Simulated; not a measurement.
```json
{"atom": "Ga", "x (Å)": "0.2744", "y (Å)": "-0.1153", "z (Å)": "0.3621"}
{"atom": "H", "x (Å)": "0.1235", "y (Å)": "-0.0398", "z (Å)": "1.9073"}
{"atom": "O", "x (Å)": "1.7925", "y (Å)": "-0.4068", "z (Å)": "-0.5251"}
{"atom": "H", "x (Å)": "2.5710", "y (Å)": "-0.5242", "z (Å)": "0.0347"}
{"atom": "Cl", "x (Å)": "-1.4069", "y (Å)": "0.1341", "z (Å)": "-0.9556"}
```

Theory: RKS B3LYP-D4/def2-SVP.

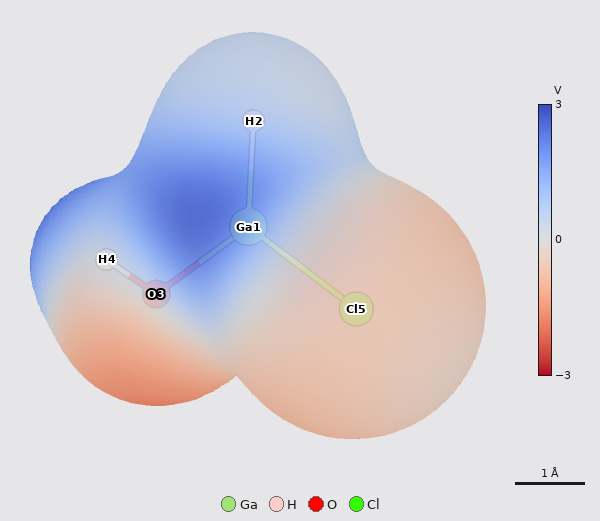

ClGaH₂O. The electrostatic potential painted on the density surface at 0.002 e/bohr³, seen at a tilt; the colour scale runs from red (negative) to blue (positive).

Q: Where is the surface potential most negative and most positive?

A: The most negative region (about −1.7 V, or −39 kcal/mol for a unit charge) lies over O3, the most positive (about +2.6 V, or +60 kcal/mol for a unit charge) over Ga1. O3 is a likely acceptor of a hydrogen bond.

The B3LYP-D4/def2-SVP relaxation behind this (5 atoms in its input) took 27 s (wall time) on one thread of AMD EPYC 7R43 (Zen 3), with a peak memory of 0.17 GiB. The host was shared, so the time is rough. The program was a development build.
